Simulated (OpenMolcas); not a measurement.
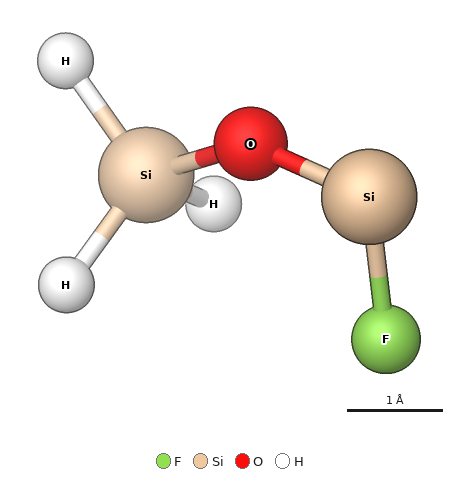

*The structure (ball-and-stick view, seen at a tilt).*

Bond lengths as drawn: F–Si 1.62 Å, H–Si 1.48 Å and O–Si 1.63 to 1.66 Å.

Run report: Si₂H₃OF, single-point calculation (part 1 of 3)

Si₂H₃OF, SMILES F[Si]O[SiH3], computed with CASSCF/ANO-R1, sfX2C (OpenMolcas 26.06).

The geometry comes from this level: PBE0-D4/def2-TZVP.

Input file:
```
&GATEWAY
COORD = coord.xyz
BASIS = ANO-R0
GROUP = NoSym
&SEWARD
&RASSCF
FILEORB = $CurrDir/step1.LocOrb
ALTER = 2
1 17 24
1 25 31
SPIN = 1
NACTEL = 2 0 0
INACTIVE = 23
RAS2 = 2
ORBLISTING = Nothing
>>> COPY $Project.RunFile RUNFIL1
>>> COPY $Project.RasOrb INPORB
&GATEWAY
COORD = coord.xyz
BASIS = ANO-R1
GROUP = NoSym
RICD
&SEWARD
>>> COPY $Project.RunFile RUNFIL2
&EXPBAS
&RASSCF
FILEORB = $Project.ExpOrb
SPIN = 1
NACTEL = 2 0 0
INACTIVE = 23
RAS2 = 2
ORBLISTING = Nothing
ORBAPPEAR = Compact
```

File coord.xyz:
```
7

F      0.639300    -1.829500     1.608700
Si    -0.428700    -2.165500     0.441500
O     -0.538300    -0.736500    -0.334600
Si    -0.025600     0.837100    -0.406700
H     -0.705100     1.480700    -1.555500
H     -0.385700     1.537800     0.850000
H      1.444000     0.875800    -0.603300
```

Run on 1 thread of Intel Xeon @ 2.50GHz (Skylake/Cascade Lake), 176 GiB of memory available, shared host.

Launched with:
```bash
export MOLCAS_MEM=1860
pymolcas step2.input > step2.log
```

Output:
```
--- Start Module: gateway ---

                                              &GATEWAY

                       available to each process: 1.9 GB of memory, 1 thread

++    Symmetry information:
      ---------------------

                    Character Table for C1

                             E
                    a        1  x, y, xy, Rz, z, xz, Ry, yz, Rx, I
--

++    Basis set information:
      ----------------------

      Basis set label: F.ANO-R...2S1P.

      Electronic valence basis set:
      ------------------
      Associated Effective Charge   9.000000 au
      Associated Actual Charge      9.000000 au
      Nuclear Model: Finite nucleus - Gaussian distribution
        Gaussian exponent, Xi/bohr**(-2):  5.35469E+08

      Shell  nPrim  nBasis  Cartesian Spherical Contaminant
         s      13       2        X
         p       8       1        X

      Basis set label: SI.ANO-R...3S2P.

      Electronic valence basis set:
      ------------------
      Associated Effective Charge  14.000000 au
      Associated Actual Charge     14.000000 au
      Nuclear Model: Finite nucleus - Gaussian distribution
        Gaussian exponent, Xi/bohr**(-2):  4.34677E+08

      Shell  nPrim  nBasis  Cartesian Spherical Contaminant
         s      16       3        X
         p      11       2        X

      Basis set label: O.ANO-R...2S1P.

      Electronic valence basis set:
      ------------------
      Associated Effective Charge   8.000000 au
      Associated Actual Charge      8.000000 au
      Nuclear Model: Finite nucleus - Gaussian distribution
        Gaussian exponent, Xi/bohr**(-2):  5.86314E+08

      Shell  nPrim  nBasis  Cartesian Spherical Contaminant
         s      13       2        X
         p       8       1        X

      Basis set label: SI.ANO-R...3S2P.

      Electronic valence basis set:
      ------------------
      Associated Effective Charge  14.000000 au
      Associated Actual Charge     14.000000 au
      Nuclear Model: Finite nucleus - Gaussian distribution
        Gaussian exponent, Xi/bohr**(-2):  4.34677E+08

      Shell  nPrim  nBasis  Cartesian Spherical Contaminant
         s      16       3        X
         p      11       2        X

      Basis set label: H.ANO-R...1S.

      Electronic valence basis set:
      ------------------
      Associated Effective Charge   1.000000 au
      Associated Actual Charge      1.000000 au
      Nuclear Model: Finite nucleus - Gaussian distribution
        Gaussian exponent, Xi/bohr**(-2):  2.12482E+09

      Shell  nPrim  nBasis  Cartesian Spherical Contaminant
         s       7       1        X
--

++    Molecular structure info:
      -------------------------

                    ************************************************
                    **** Cartesian Coordinates / bohr, angstrom ****
                    ************************************************

     Center  Label                x              y              z                     x              y              z
        1      F1               1.208102      -3.457254       3.040002              0.639300      -1.829500       1.608700
        2      SI2             -0.810126      -4.092202       0.834314             -0.428700      -2.165500       0.441500
        3      O3              -1.017240      -1.391783      -0.632302             -0.538300      -0.736500      -0.334600
        4      SI4             -0.048377       1.581890      -0.768552             -0.025600       0.837100      -0.406700
        5      H5              -1.332446       2.798117      -2.939469             -0.705100       1.480700      -1.555500
        6      H6              -0.728867       2.906021       1.606267             -0.385700       1.537800       0.850000
        7      H7               2.728765       1.655022      -1.140072              1.444000       0.875800      -0.603300

                    ***************************************
                    *    InterNuclear Distances / bohr    *
                    ***************************************

               1 F1            2 SI2           3 O3            4 SI4           5 H5            6 H6
    1 F1       0.000000
    2 SI2      3.056381        0.000000
    3 O3       4.764886        3.079955        0.000000
    4 SI4      6.440248        5.945146        3.130494        0.000000
    5 H5       9.018766        7.873421        4.793500        2.800165        0.000000
    6 H6       6.804316        7.041139        4.854428        2.802883        4.586902        0.000000
    7 H7       6.776489        7.032249        4.855245        2.802836        4.586712        4.589400

               7 H7
    7 H7       0.000000

                    *******************************************
                    *    InterNuclear Distances / angstrom    *
                    *******************************************

               1 F1            2 SI2           3 O3            4 SI4           5 H5            6 H6
    1 F1       0.000000
    2 SI2      1.617367        0.000000
    3 O3       2.521469        1.629842        0.000000
    4 SI4      3.408032        3.146036        1.656586        0.000000
    5 H5       4.772525        4.166435        2.536611        1.481784        0.000000
    6 H6       3.600689        3.726010        2.568853        1.483222        2.427284        0.000000
    7 H7       3.585963        3.721306        2.569285        1.483197        2.427183        2.428606

               7 H7
    7 H7       0.000000

                    **************************************
                    *    Valence Bond Angles / degree    *
                    **************************************
                          Atom centers                 Phi
                      5 H5       4 SI4      6 H6       109.90
                      5 H5       4 SI4      7 H7       109.89
                      6 H6       4 SI4      7 H7       109.91
--

            Nuclear Potential Energy            211.02363563 au

--- Stop Module: gateway /rc=_RC_ALL_IS_WELL_ ---

--- Start Module: seward ---

                                              &SEWARD

                       available to each process: 1.9 GB of memory, 1 thread

               SEWARD will generate:
                  Multipole Moment integrals up to order  2
                  Kinetic Energy integrals
                  Nuclear Attraction integrals (finite nuclei - Gaussian type)
                  One-Electron Hamiltonian integrals
                  Velocity integrals
                  Relativistic X2C integrals
                  Orbital angular momentum around ( -0.1773  -1.6043   0.5000 )
                  Velocity quadrupole around ( -0.1773  -1.6043   0.5000 )
                  Atomic mean-field integrals
                  Two-Electron Repulsion integrals

                   Integrals are discarded if absolute value <: 1.00E-14
                   Integral cutoff threshold is set to       <: 1.00E-16

            Nuclear Potential Energy            211.02363563 au

      Basis set specifications :
      Symmetry species         a
      Basis functions           31

--- Stop Module: seward /rc=_RC_ALL_IS_WELL_ ---
--- Module seward spent 3 seconds ---

--- Start Module: rasscf ---

                                              &RASSCF

                       available to each process: 1.9 GB of memory, 1 thread

      Header of the ONEINT file:
      --------------------------

      OrdInt status: non-squared

      Cartesian coordinates in angstrom:
      -----------------------------------------------------
      No.  Label        X            Y            Z
      -----------------------------------------------------
       1   F1         0.63930000  -1.82950000   1.60870000
       2   SI2       -0.42870000  -2.16550000   0.44150000
       3   O3        -0.53830000  -0.73650000  -0.33460000
       4   SI4       -0.02560000   0.83710000  -0.40670000
       5   H5        -0.70510000   1.48070000  -1.55550000
       6   H6        -0.38570000   1.53780000   0.85000000
       7   H7         1.44400000   0.87580000  -0.60330000
      -----------------------------------------------------
      Nuclear repulsion energy =  211.02363563

++    Wave function specifications:
      -----------------------------

      Number of closed shell electrons          46
      Number of electrons in active shells       2
      Max number of holes in RAS1 space          0
      Max nr of electrons in RAS3 space          0
      Number of inactive orbitals               23
      Number of active orbitals                  2
      Number of secondary orbitals               6
      Spin quantum number                      0.0
      State symmetry                             1
--

++    Orbital specifications:
      -----------------------

      Symmetry species                           1
                                                 a
      Frozen orbitals                            0
      Inactive orbitals                         23
      Active orbitals                            2
      RAS1 orbitals                              0
      RAS2 orbitals                              2
      RAS3 orbitals                              0
      Secondary orbitals                         6
      Deleted orbitals                           0
      Number of basis functions                 31
--

++    CI expansion specifications:
      ----------------------------

      Number of CSFs                             3
      Number of spin combinations                3
      Number of determinants                     4
      Number of root(s) required                 1
      Root chosen for geometry opt.              1
      CI root used                               1

      highest root included in the CI            1
      max. size of the explicit Hamiltonian      3
--

++    Optimization specifications:
      ----------------------------

      RASSCF algorithm: Conventional
      Maximum number of macro iterations       200
      Maximum number of SX iterations          100
      Threshold for RASSCF energy            1.000E-08
      Threshold for max MO rotation          1.000E-01
      Threshold for max BLB element          1.000E-04
      Level shift parameter                  5.000E-01
      Make Quasi-Newton update
--

      The MO-coefficients are taken from the file:
      step1.LocOrb
      Title:Localised orbitals

      Total molecular charge    0.00

      Molecular orbitals exchanged:
        In symmetry  1 :  17  24
        In symmetry  1 :  25  31

      ************************************************************************************************************************
      *                                            Wave function control section                                             *
      ************************************************************************************************************************

                                         RASSCF iterations: Energy and convergence statistics
                                         ----------------------------------------------------

          iter iter root      energy       change     param      element    value   shift minimum  type update hh:mm:ss
 Nr of preliminary CI iterations:   1
        1   1   14    1  -754.70693309    0.00E+00   2.92E-01*  19  24 1 -4.29E-03*  0.00   0.00    SX    NO    0:00:00
        2   1   11    1  -754.71098244   -4.05E-03*  1.22E-01*  24  28 1  4.03E-03*  0.00   0.00    SX    NO    0:00:00
        3   1   11    1  -754.71227134   -1.29E-03*  6.34E-02   19  28 1 -5.19E-03*  0.00   0.00    SX    NO    0:00:00
        4   1   10    1  -754.71278393   -5.13E-04*  4.95E-02   19  28 1  1.81E-03*  0.00   0.00    SX    NO    0:00:00
        5   1   10    1  -754.71305441   -2.70E-04*  1.63E-01*  19  28 1 -2.97E-03*  0.00   2.50    QN   YES    0:00:00
        6   1   10    1  -754.71369188   -6.37E-04*  1.49E-01*  24  28 1 -1.94E-03*  0.00   2.50    LS   YES    0:00:00
        7   1   10    1  -754.71406314   -3.71E-04*  2.67E-01*  24  28 1 -4.04E-03*  0.00   2.50    QN   YES    0:00:00
        8   1   11    1  -754.71507736   -1.01E-03*  1.96E-01*  17  25 1  7.14E-03*  0.00   2.50    LS   YES    0:00:00
        9   1   11    1  -754.71614848   -1.07E-03*  1.66E-01*  17  25 1  9.66E-03*  0.00   2.50    LS   YES    0:00:00
       10   1   11    1  -754.71702653   -8.78E-04* -2.26E-01*  17  25 1  1.18E-02*  0.00   2.01    QN   YES    0:00:00
       11   1   11    1  -754.71764482   -6.18E-04* -5.65E-02   17  25 1  9.47E-03*  0.00   0.85    QN   YES    0:00:00
       12   1   11    1  -754.71799536   -3.51E-04*  2.05E-02   24  28 1 -4.57E-03*  0.00   1.69    QN   YES    0:00:00
       13   1   10    1  -754.71813442   -1.39E-04* -6.73E-03   14  25 1 -1.53E-03*  0.00   1.04    QN   YES    0:00:00
       14   1    9    1  -754.71814408   -9.66E-06* -9.80E-03   19  28 1 -1.26E-03*  0.00   2.50    LS   YES    0:00:00
       15   1   10    1  -754.71813631    7.77E-06* -5.39E-03   19  28 1 -2.30E-03*  0.00   0.20    LS   YES    0:00:00
       16   1    9    1  -754.71814379   -7.47E-06* -1.71E-03   19  28 1 -1.51E-03*  0.00   1.44    QN   YES    0:00:00
       17   1    9    1  -754.71814705   -3.26E-06*  3.71E-03   19  28 1 -6.49E-04*  0.00   1.38    QN   YES    0:00:00
       18   1    8    1  -754.71814884   -1.78E-06* -3.17E-03    4  25 1  2.05E-04*  0.00   1.19    QN   YES    0:00:00
       19   1    8    1  -754.71814942   -5.83E-07* -2.55E-03   19  28 1  1.35E-04*  0.00   1.30    QN   YES    0:00:00
       20   1    7    1  -754.71814962   -2.03E-07*  4.11E-04   19  28 1  1.46E-04*  0.00   1.09    QN   YES    0:00:00
       21   1    6    1  -754.71814965   -2.53E-08*  3.35E-04   23  31 1 -2.61E-05   0.00   1.47    QN   YES    0:00:00
       22   1    6    1  -754.71814965   -3.38E-09  -1.00E-04   19  28 1  1.15E-05   0.00   0.82    QN   YES    0:00:00
      Convergence after 22 iterations
       23   1    6    1  -754.71814965   -7.88E-10  -1.00E-04   16  30 1  3.55E-06   0.00   0.82    QN   YES    0:00:00

      ************************************************************************************************************************
                                                      Wave function printout:
                       occupation of active orbitals, and spin coupling of open shells (u,d: Spin up or down)
      ************************************************************************************************************************

      Note: transformation to natural orbitals
      has been made, which may change the order of the CSFs.

      printout of CI-coefficients larger than  0.05 for root  1
      energy=    -754.718150
      conf/sym  11     Coeff  Weight
             1  20   0.99378 0.98760
             3  02  -0.11135 0.01240

      Natural orbitals and occupation numbers for root  1
      sym 1:   1.975202   0.024798

      ************************************************************************************************************************
      *                                                    Final results                                                     *
      ************************************************************************************************************************

++    Final optimization conditions:
      ------------------------------

      Average CI energy                            -754.71814965
      RASSCF energy for state  1                   -754.71814965
      Super-CI energy                                -0.00000000
      RASSCF energy change                           -0.00000000
      Max change in MO coefficients              -7.323E-05
      Max non-diagonal density matrix element    -1.005E-04
      Maximum BLB matrix element                  3.554E-06
      (orbital pair  16,  30 in symmetry   1)
      Norm of electronic gradient            1.016E-05
--

      Final state energy(ies):
      ------------------------

::    RASSCF root number  1 Total energy:   -754.71814965
      Von Neumann Entropy (Root   1) =  0.09631

      Mulliken population analysis for root number:  1
      -----------------------------------------------

++    Molecular charges:
      ------------------

      Mulliken charges per centre
      ---------------------------

                F1      SI2     O3      SI4     H5      H6      H7
      Total    9.3620 13.2606  8.5034 13.6609  1.0540  1.0794  1.0796

      N-E     -0.3620  0.7394 -0.5034  0.3391 -0.0540 -0.0794 -0.0796

      Total electronic charge=   48.000000

      Total            charge=   -0.000000
--

      Expectation values of various properties for root number:  1
      -----------------------------------------------------------

++    Molecular properties:
      ---------------------

      Charge (e):
                      =   -0.0000
      Dipole Moment (debye):
      Origin of the operator (angstrom)=   -0.0938   -0.8490    0.2646
                   X= -3.8229E-01               Y= -1.2806E+00               Z=  1.0144E-01           Total=  1.3403E+00
      Quadrupole Moment (debye*angstrom):
      Origin of the operator (angstrom)=   -0.0938   -0.8490    0.2646
                  XX= -4.6334E+01              XY= -2.0325E+00              XZ= -2.3923E+00              YY= -5.2180E+01
                  YZ=  1.3111E+00              ZZ= -4.7187E+01
      In traceless form (debye*angstrom)
                  XX=  3.3487E+00              XY= -3.0488E+00              XZ= -3.5884E+00              YY= -5.4189E+00
                  YZ=  1.9666E+00              ZZ=  2.0701E+00
--

      LoProp population analysis for root number:  1
      -----------------------------------------------
```

The OpenMolcas run behind this (7 atoms in its input) needed 17 s of wall time on one thread of Intel Xeon Platinum 8259CL (Skylake/Cascade Lake). The machine was shared with other jobs, which can slow a run.
